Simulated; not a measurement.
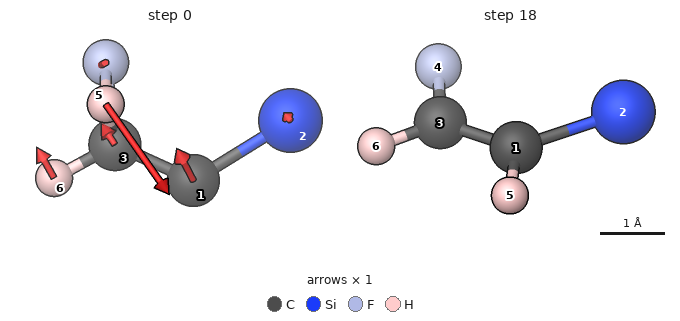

The structure of C$_{2}$H$_{2}$FSi (charge +1) before (left) and after (right) a relaxation, at one scale. The red arrows give the displacements, at their true length.

Style: ball-and-stick. Shown face on.



Level of theory: RKS PBE-D4/def2-SVP.

Input file:
```yaml
crystal:
  periodic: [false, false, false]
  atoms:
    - {symbol: C, position_ang: [-0.353212, 0.335040, -0.448406]}
    - {symbol: Si, position_ang: [-1.858793, -0.519705, -0.907777]}
    - {symbol: C, position_ang: [0.532367, -0.149664, 0.449862]}
    - {symbol: F, position_ang: [0.327853, -1.292867, 1.040882]}
    - {symbol: H, position_ang: [0.084528, -0.176209, 1.410245]}
    - {symbol: H, position_ang: [1.458390, 0.328264, 0.762676]}
basis:
  gaussian: {orbitals: def2-SVP}
total_charge: 1
hamiltonian: {xc: pbe, dispersion: d4}
relax: {f_tol: 0.03, max_steps: 250}
```

Run as
```bash
dft run in.yaml --threads 2 --pin off --events-out ev --progress --plain --max-ram 4352MiB
```

Q: What changed between the two?

A: The largest move after the best rigid fit is that of H5, 1.80 Å. Largest moves by element: H 1.80 Å, F 0.93 Å, C 0.70 Å, Si 0.22 Å. Some distances before and after: F4–H5 1.201 → 3.300 Å, C3–H5 1.060 → 2.101 Å, C1–H5 1.977 → 1.112 Å, C1–C3 1.351 → 1.374 Å. New bonds form, among them: C1–H5 (1.98 → 1.11 Å). Bonds break, among them: C3–H5 (1.06 → 2.10 Å). Bond angles that change, for instance: Si2–C1–C3 123.4° → 128.1°. After 18 geometry steps the energy has fallen by 5.775 eV. The largest force component goes from 9.6 to 0.014 eV/Å.

A run of the calculation behind this (6 atoms in its input) took 18 s (wall time) on 2 threads of Arm Neoverse V2. The host was shared with other jobs. The program was a development build.
